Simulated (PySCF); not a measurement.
```xyz
10
charge 0, multiplicity 1
C    -0.6033    1.0023   -0.2221
C    -1.8240    0.3237   -0.4045
C    -1.9801   -0.7813    0.4268
N    -1.1020   -1.1952    1.3156
N     0.0010   -0.4999    1.5196
C     0.2808    0.5459    0.7213
H    -0.3432    1.8587   -0.8724
H    -2.5608    0.5793   -1.1759
H    -2.8849   -1.3309    0.3228
H     1.2997    0.9879    0.7452
```

Geometry: a frame of a GFN2-xTB molecular-dynamics simulation, not a minimum.

Work out the structure from the coordinates.

The molecule is C4H4N2. Its SMILES string is `c1ccnnc1`. Independent rings (smallest set): 1 of 6 members, 1 of them aromatic. Coordination: 4 C trigonal planar; 2 N bent.

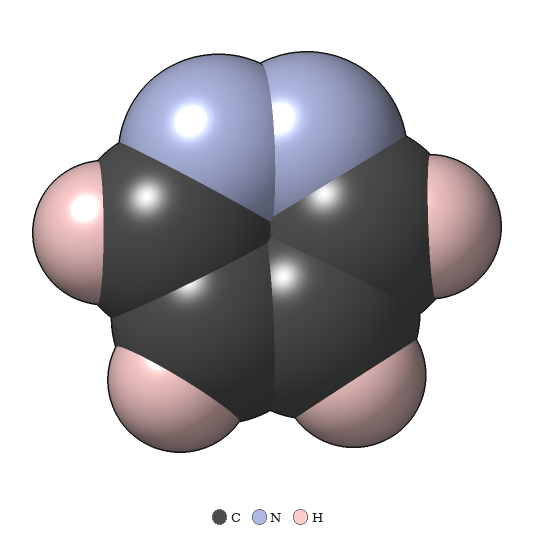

Timing: the TDDFT PBE0/def2-SVPD run behind this (10 atoms in its input) needed 12 s of wall time on one thread of Intel Xeon Platinum 8259CL, with a peak memory of 0.65 GiB. The host was shared with other jobs.
